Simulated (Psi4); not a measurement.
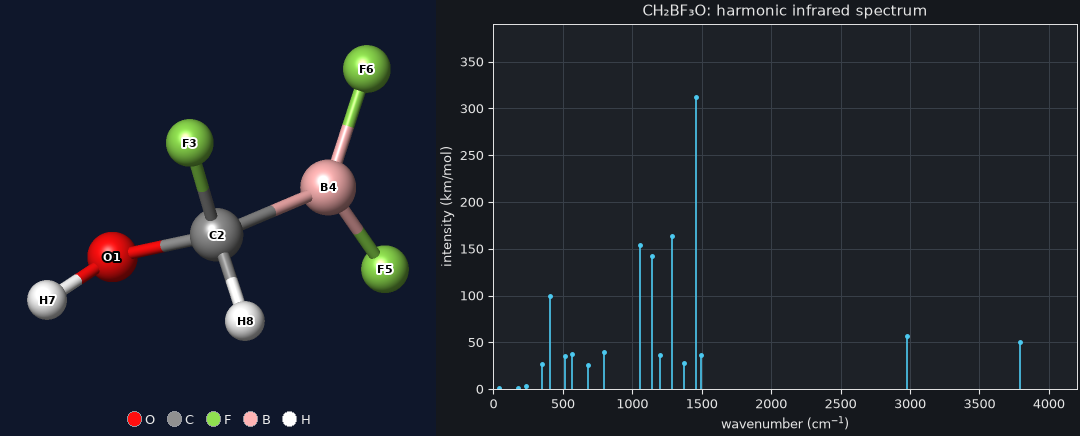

Infrared spectrum of CH₂BF₃O, SMILES O[C@H](F)B(F)F. Unscaled harmonic wavenumbers and double-harmonic intensities, B3LYP/def2-SVP (dispersion D3(BJ)), Psi4, at a geometry relaxed at this level, isolated molecule.

Question: Which lines are the most intense?

Answer: 1458.8 cm⁻¹ (312.3 km/mol), 1286.5 cm⁻¹ (163.7 km/mol) and 1054.3 cm⁻¹ (154.4 km/mol).

Question: Which is the highest mode?

Answer: 3790.7 cm⁻¹ (50.5 km/mol).

Question: List the modes.

Answer:
| cm⁻¹ | km/mol |
| --- | --- |
| 40.4 | 1.4 |
| 178.1 | 0.9 |
| 236.7 | 2.8 |
| 346.5 | 26.3 |
| 410.6 | 99.1 |
| 517.8 | 35.5 |
| 563.0 | 37.9 |
| 678.0 | 26.1 |
| 795.7 | 39.8 |
| 1054.3 | 154.4 |
| 1142.3 | 142.6 |
| 1196.7 | 36.0 |
| 1286.5 | 163.7 |
| 1370.8 | 28.0 |
| 1458.8 | 312.3 |
| 1496.4 | 36.1 |
| 2977.0 | 57.0 |
| 3790.7 | 50.5 |

Note: double-zeta basis; one conformer of a flexible molecule.

The Psi4 run behind this (8 atoms in its input) took 12 min on one thread of Intel Xeon at 2.5 GHz (Skylake/Cascade Lake). Launch command: `psi4 -n 1 input.inp input.out`. The host was shared, so the time is rough.
